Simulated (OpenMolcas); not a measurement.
## Single-point calculation of BSiH3OF2 (part 1 of 2)

System: BSiH3OF2.
Method: CASPT2/ANO-XS-VDZ, DKH2 (OpenMolcas 26.06).

The geometry comes from this level: PBE0-D4/def2-TZVP.

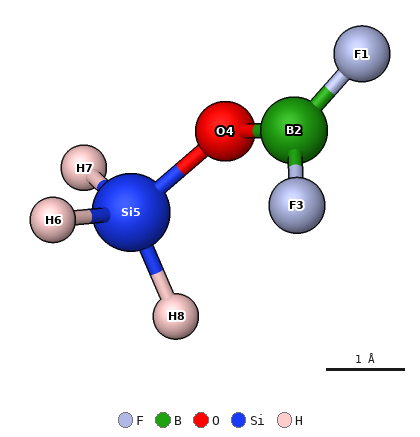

Figure 1. The input geometry (ball-and-stick view, seen at a tilt; atoms are numbered from 1 in the order of the input).

Input file
```
&GATEWAY
 Coord
 8
 angstrom
 F        1.644600      -1.936200       1.091800
 B        0.585700      -1.261700       0.687700
 F       -0.607700      -1.793900       0.922400
 O        0.726600      -0.084400       0.064800
 Si      -0.345100       1.014900      -0.568200
 H       -1.234600       1.517600       0.506100
 H        0.469500       2.116500      -1.124900
 H       -1.146900       0.370000      -1.635500
 Basis = ANO-XS-VDZ
 Group = NoSym

&SEWARD
 Relativistic = R02E00

&RASSCF
 FileOrb = $CurrDir/step2.RasOrb
 Spin = 1
 Nactel = 4 0 0
 Inactive = 22
 Ras2 = 4
 OrbListing = Nothing

&CASPT2
 Shift = 0.2
 Frozen = 0
```

Run as:
```bash
export MOLCAS_MEM=1860
pymolcas step9.input > step9.log
```

Log
```
--- Start Module: gateway ---

                                              &GATEWAY

                       available to each process: 1.9 GB of memory, 1 thread

++    Symmetry information:
      ---------------------

                    Character Table for C1

                             E
                    a        1  x, y, xy, Rz, z, xz, Ry, yz, Rx, I
--

++    Basis set information:
      ----------------------

      Basis set label: F.ANO-XS...3S2P.

      Electronic valence basis set:
      ------------------
      Associated Effective Charge   9.000000 au
      Associated Actual Charge      9.000000 au
      Nuclear Model: Finite nucleus - Gaussian distribution
        Gaussian exponent, Xi/bohr**(-2):  5.35469E+08

      Shell  nPrim  nBasis  Cartesian Spherical Contaminant
         s       8       3        X
         p       4       2        X

      Basis set label: B.ANO-XS...3S2P.

      Electronic valence basis set:
      ------------------
      Associated Effective Charge   5.000000 au
      Associated Actual Charge      5.000000 au
      Nuclear Model: Finite nucleus - Gaussian distribution
        Gaussian exponent, Xi/bohr**(-2):  7.11787E+08

      Shell  nPrim  nBasis  Cartesian Spherical Contaminant
         s       8       3        X
         p       4       2        X

      Basis set label: F.ANO-XS...3S2P.

      Electronic valence basis set:
      ------------------
      Associated Effective Charge   9.000000 au
      Associated Actual Charge      9.000000 au
      Nuclear Model: Finite nucleus - Gaussian distribution
        Gaussian exponent, Xi/bohr**(-2):  5.35469E+08

      Shell  nPrim  nBasis  Cartesian Spherical Contaminant
         s       8       3        X
         p       4       2        X

      Basis set label: O.ANO-XS...3S2P.

      Electronic valence basis set:
      ------------------
      Associated Effective Charge   8.000000 au
      Associated Actual Charge      8.000000 au
      Nuclear Model: Finite nucleus - Gaussian distribution
        Gaussian exponent, Xi/bohr**(-2):  5.86314E+08

      Shell  nPrim  nBasis  Cartesian Spherical Contaminant
         s       8       3        X
         p       4       2        X

      Basis set label: SI.ANO-XS...4S3P.

      Electronic valence basis set:
      ------------------
      Associated Effective Charge  14.000000 au
      Associated Actual Charge     14.000000 au
      Nuclear Model: Finite nucleus - Gaussian distribution
        Gaussian exponent, Xi/bohr**(-2):  4.34677E+08

      Shell  nPrim  nBasis  Cartesian Spherical Contaminant
         s      11       4        X
         p       7       3        X

      Basis set label: H.ANO-XS...2S.

      Electronic valence basis set:
      ------------------
      Associated Effective Charge   1.000000 au
      Associated Actual Charge      1.000000 au
      Nuclear Model: Finite nucleus - Gaussian distribution
        Gaussian exponent, Xi/bohr**(-2):  2.12482E+09

      Shell  nPrim  nBasis  Cartesian Spherical Contaminant
         s       4       2        X
--

++    Molecular structure info:
      -------------------------

                    ************************************************
                    **** Cartesian Coordinates / bohr, angstrom ****
                    ************************************************

     Center  Label                x              y              z                     x              y              z
        1      F1               3.107844      -3.658888       2.063203              1.644600      -1.936200       1.091800
        2      B2               1.106813      -2.384267       1.299565              0.585700      -1.261700       0.687700
        3      F3              -1.148387      -3.389980       1.743083             -0.607700      -1.793900       0.922400
        4      O4               1.373075      -0.159493       0.122454              0.726600      -0.084400       0.064800
        5      SI5             -0.652144       1.917883      -1.073742             -0.345100       1.014900      -0.568200
        6      H6              -2.333056       2.867848       0.956390             -1.234600       1.517600       0.506100
        7      H7               0.887226       3.999605      -2.125753              0.469500       2.116500      -1.124900
        8      H8              -2.167327       0.699199      -3.090647             -1.146900       0.370000      -1.635500

                    ***************************************
                    *    InterNuclear Distances / bohr    *
                    ***************************************

               1 F1            2 B2            3 F3            4 O4            5 SI5           6 H6
    1 F1       0.000000
    2 B2       2.492373        0.000000
    3 F3       4.276714        2.508802        0.000000
    4 O4       4.361386        2.531029        4.406842        0.000000
    5 SI5      7.421476        5.218718        6.029442        3.138135        0.000000
    6 H6       8.568938        6.287701        6.417378        4.857535        2.801667        0.000000
    7 H7       9.007275        7.248093        8.585894        4.752745        2.794630        4.598989
    8 H8       8.566359        6.285039        6.412844        4.857553        2.801584        4.594455

               7 H7            8 H8
    7 H7       0.000000
    8 H8       4.599348        0.000000

                    *******************************************
                    *    InterNuclear Distances / angstrom    *
                    *******************************************

               1 F1            2 B2            3 F3            4 O4            5 SI5           6 H6
    1 F1       0.000000
    2 B2       1.318907        0.000000
    3 F3       2.263140        1.327601        0.000000
    4 O4       2.307946        1.339363        2.332000        0.000000
    5 SI5      3.927276        2.761627        3.190643        1.660630        0.000000
    6 H6       4.534487        3.327308        3.395930        2.570497        1.482578        0.000000
    7 H7       4.766445        3.835526        4.543460        2.515044        1.478854        2.433680
    8 H8       4.533122        3.325899        3.393531        2.570506        1.482534        2.431281

               7 H7            8 H8
    7 H7       0.000000
    8 H8       2.433870        0.000000

                    **************************************
                    *    Valence Bond Angles / degree    *
                    **************************************
                          Atom centers                 Phi
                      1 F1       2 B2       3 F3       117.55
                      1 F1       2 B2       4 O4       120.50
                      3 F3       2 B2       4 O4       121.95
                      6 H6       5 SI5      7 H7       110.53
                      6 H6       5 SI5      8 H8       110.16
                      7 H7       5 SI5      8 H8       110.54
--

            Nuclear Potential Energy            220.42895844 au

--- Stop Module: gateway /rc=_RC_ALL_IS_WELL_ ---

--- Start Module: seward ---

                                              &SEWARD

                       available to each process: 1.9 GB of memory, 1 thread

               SEWARD will generate:
                  Multipole Moment integrals up to order  2
                  Kinetic Energy integrals
                  Nuclear Attraction integrals (finite nuclei - Gaussian type)
                  One-Electron Hamiltonian integrals
                  Velocity integrals
                  Relativistic Douglas-Kroll-Hess integrals:
                    - Parametrization         : EXP
                    - DKH order of Hamiltonian: 2
                    - DKH order of Properties : 0
                         - multipole moment operators
                         - electric potential operators
                         - contact operators
                  Orbital angular momentum around (  0.5155  -1.0566   0.5651 )
                  Velocity quadrupole around (  0.5155  -1.0566   0.5651 )
                  Two-Electron Repulsion integrals

                   Integrals are discarded if absolute value <: 1.00E-14
                   Integral cutoff threshold is set to       <: 1.00E-16

            Nuclear Potential Energy            220.42895844 au

      Basis set specifications :
      Symmetry species         a
      Basis functions           55

--- Stop Module: seward /rc=_RC_ALL_IS_WELL_ ---

--- Start Module: rasscf ---

                                              &RASSCF

                       available to each process: 1.9 GB of memory, 1 thread

      Header of the ONEINT file:
      --------------------------

      OrdInt status: non-squared

      Cartesian coordinates in angstrom:
      -----------------------------------------------------
      No.  Label        X            Y            Z
      -----------------------------------------------------
       1   F1         1.64460000  -1.93620000   1.09180000
       2   B2         0.58570000  -1.26170000   0.68770000
       3   F3        -0.60770000  -1.79390000   0.92240000
       4   O4         0.72660000  -0.08440000   0.06480000
       5   SI5       -0.34510000   1.01490000  -0.56820000
       6   H6        -1.23460000   1.51760000   0.50610000
       7   H7         0.46950000   2.11650000  -1.12490000
       8   H8        -1.14690000   0.37000000  -1.63550000
      -----------------------------------------------------
      Nuclear repulsion energy =  220.42895844

++    Wave function specifications:
      -----------------------------

      Number of closed shell electrons          44
      Number of electrons in active shells       4
      Max number of holes in RAS1 space          0
      Max nr of electrons in RAS3 space          0
      Number of inactive orbitals               22
      Number of active orbitals                  4
      Number of secondary orbitals              29
      Spin quantum number                      0.0
      State symmetry                             1
--

++    Orbital specifications:
      -----------------------

      Symmetry species                           1
                                                 a
      Frozen orbitals                            0
      Inactive orbitals                         22
      Active orbitals                            4
      RAS1 orbitals                              0
      RAS2 orbitals                              4
      RAS3 orbitals                              0
      Secondary orbitals                        29
      Deleted orbitals                           0
      Number of basis functions                 55
--

++    CI expansion specifications:
      ----------------------------

      Number of CSFs                            20
      Number of spin combinations               21
      Number of determinants                    36
      Number of root(s) required                 1
      Root chosen for geometry opt.              1
      CI root used                               1

      highest root included in the CI            1
      max. size of the explicit Hamiltonian     20
--

++    Optimization specifications:
      ----------------------------

      RASSCF algorithm: Conventional
      Maximum number of macro iterations       200
      Maximum number of SX iterations          100
      Threshold for RASSCF energy            1.000E-08
      Threshold for max MO rotation          1.000E-01
      Threshold for max BLB element          1.000E-04
      Level shift parameter                  5.000E-01
      Make Quasi-Newton update
--

      The MO-coefficients are taken from the file:
      step2.RasOrb
      Title: RASSCF average (pseudo-natural) orbitals

      Total molecular charge    0.00

      ************************************************************************************************************************
      *                                            Wave function control section                                             *
      ************************************************************************************************************************
```

The OpenMolcas run behind this (8 atoms in its input) took 2 s on one thread of Intel Xeon 6975P-C (Granite Rapids). The host was shared with other jobs.
